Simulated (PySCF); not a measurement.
**C6H3F2 (doublet): density, localisation and related maps**

```xyz
11

F     0.9047   -2.1050   -0.2936
C     0.4045   -0.8664   -0.2309
C     0.3667    0.0954    0.9693
C    -0.9096    0.7178    0.4198
C    -0.1894    1.0809   -0.8516
C     1.1131    0.4543   -0.2907
C    -0.8716   -0.2477   -0.7872
F    -1.9063   -0.8102   -1.4076
H     0.7213   -0.0600    1.9729
H    -1.7859    1.0930    0.9106
H     2.1578    0.6506   -0.4368
```

Geometry: GFN2-xTB.

Method: PySCF, UKS B3LYP, pcH-1 on C F H, non-relativistic, mean-field spin-orbit, GIAO.

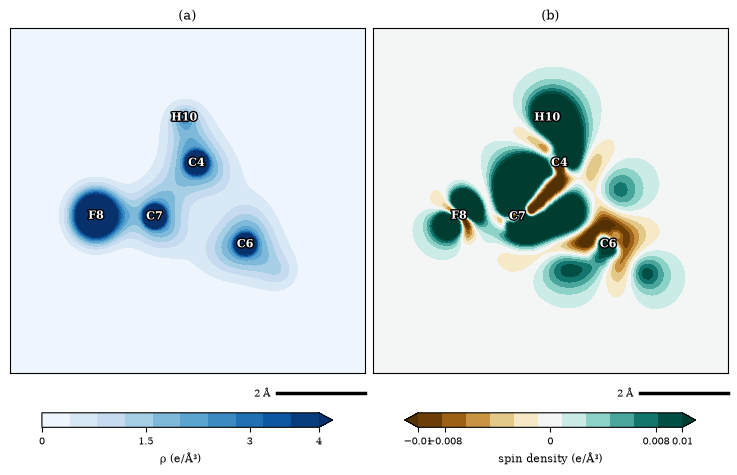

Figure 1. (a) total electron density; (b) spin density (α minus β) on the plane of atoms C4, C7 and F8.

Interpret the plot.

Answer. Atoms in the plane: C, F and H. C–F (1.33 Å): ρ is about 2.3 e/Å³ halfway. C–H (1.07 Å): ρ is about 2.1 e/Å³ halfway. C–C (1.55 Å): the density is about 1.5 e/Å³ at the midpoint. The unpaired spin (1 electron) lies mostly on C5 (about 0.6) and C7 (about 0.1), in electrons by Hirshfeld's partition.

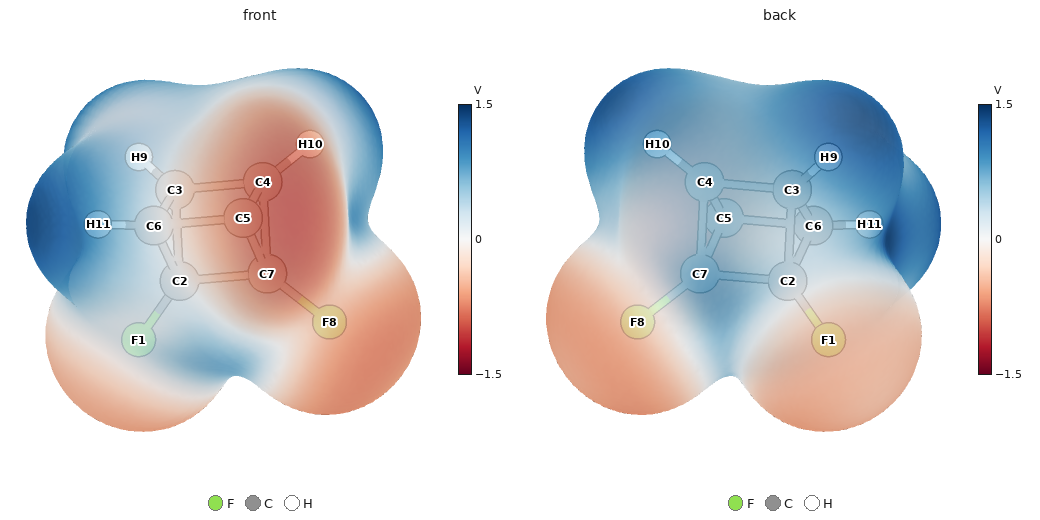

Figure 2. The molecular electrostatic potential painted on the density surface at 0.002 e/bohr³, seen from the front and from behind; red is negative and blue positive.

Where is the surface potential most negative and most positive?

Answer. The most negative region (about −1.0 V) lies over C5, the most positive (about +1.4 V) over the C and H atoms.

Run time: the PySCF run behind this (11 atoms in its input) needed 41 s of wall time on one thread of Arm Neoverse V1, with a peak memory of 0.87 GiB. The host was shared with other jobs.
